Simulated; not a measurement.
```sh
dft run in.yaml --threads 2 --pin off --events-out ev --progress --plain --max-ram 4352MiB
```

```yaml
crystal:
  periodic: [false, false, false]
  atoms:
    - {symbol: B, position_ang: [-5.470634, -1.309264, -9.678850]}
    - {symbol: C, position_ang: [10.918626, 3.263262, 19.586959]}
    - {symbol: F, position_ang: [-5.795643, -1.693197, -10.924757]}
    - {symbol: H, position_ang: [-4.848435, -2.082265, -9.002773]}
    - {symbol: H, position_ang: [-5.823967, -0.218160, -9.323028]}
    - {symbol: H, position_ang: [10.961404, 2.184214, 19.250897]}
basis:
  gaussian: {orbitals: "def2-TZVPPD.json"}
total_charge: -1
hamiltonian: {xc: pbe0, dispersion: d4}
output: {orbitals: {seedname: orbitals}}
```

Work out the structure from the coordinates.

The species is CH3BF(-). Judged by distances it falls into 2 fragments: BFH2, CH. Coordination: 1 B trigonal planar.

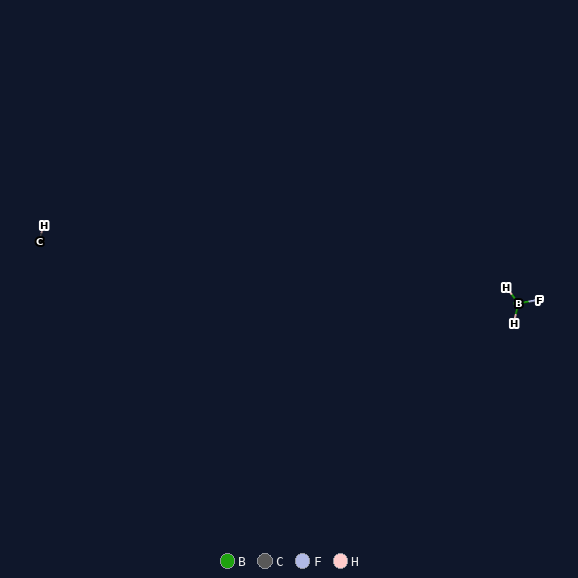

Time and hardware: the PBE0-D4/def2-TZVPPD run behind this (6 atoms in its input) took 3.7 s of wall time on 2 threads of Intel Xeon 6975P-C. The host was shared, and the program was a development build.
